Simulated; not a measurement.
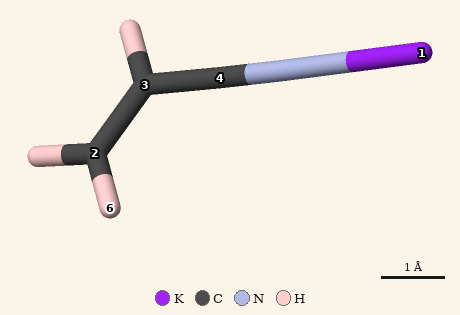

C3H3KN (charge +1), before the relaxation. Style: stick. Shown at a tilt.

Computed with RKS PBE0-D4/def2-TZVP.

Input
```yaml
crystal:
  periodic: [false, false, false]
  atoms:
    - {symbol: K, position_ang: [-0.053278, 0.727773, -4.482909]}
    - {symbol: C, position_ang: [-0.226143, -0.748356, 1.452549]}
    - {symbol: C, position_ang: [0.219402, 0.323358, 0.758888]}
    - {symbol: C, position_ang: [0.133511, 0.406012, -0.661921]}
    - {symbol: N, position_ang: [0.072860, 0.490187, -1.831789]}
    - {symbol: H, position_ang: [-0.680294, -1.617992, 0.953054]}
    - {symbol: H, position_ang: [-0.141019, -0.774207, 2.549442]}
    - {symbol: H, position_ang: [0.675061, 1.193324, 1.262686]}
basis:
  gaussian: {orbitals: def2-TZVP}
total_charge: 1
hamiltonian: {xc: pbe0, dispersion: d4}
relax: {f_tol: 0.005, max_steps: 200}
```

Launched with:
```bash
dft run in.yaml --threads 4 --pin off --events-out ev --progress --plain --max-ram 9574MiB
```

Q: Predict the outcome.

A: The largest move after the best rigid fit is that of N5, 0.035 Å. Largest moves by element: N 0.035 Å, K 0.034 Å, H 0.034 Å, C 0.020 Å. Among the contacts that change: C4–N5 1.174 → 1.152 Å, C2–C3 1.352 → 1.331 Å, C2–H6 1.101 → 1.083 Å, C3–C4 1.426 → 1.419 Å. Over 4 accepted moves (5 points after the start) the energy falls by 6.08 kJ/mol. Largest force component: 2.6 eV/Å at the start, 0.003 eV/Å at the end. The line search rejected the trial step at point 3 of the run, counted from 0. The run took 17 s on 4 threads of Arm Neoverse V1, with other jobs on the host.

Step by step:

```
step  E − E(0), kJ/mol  largest force component, eV/Å      note
   0              0.00                         2.5582          
   1             -5.88                         0.2168          
   2             -6.06                         0.0416          
   3             -6.04                         0.0747  rejected
   4             -6.07                         0.0145          
   5             -6.08                         0.0030
```

Final geometry:

```xyz
8

K    -0.0490    0.7272   -4.4494
C    -0.2213   -0.7368    1.4374
C     0.2185    0.3207    0.7598
C     0.1281    0.3937   -0.6547
N     0.0654    0.4744   -1.8019
H    -0.6685   -1.5903    0.9426
H    -0.1401   -0.7670    2.5166
H     0.6671    1.1782    1.2496
```
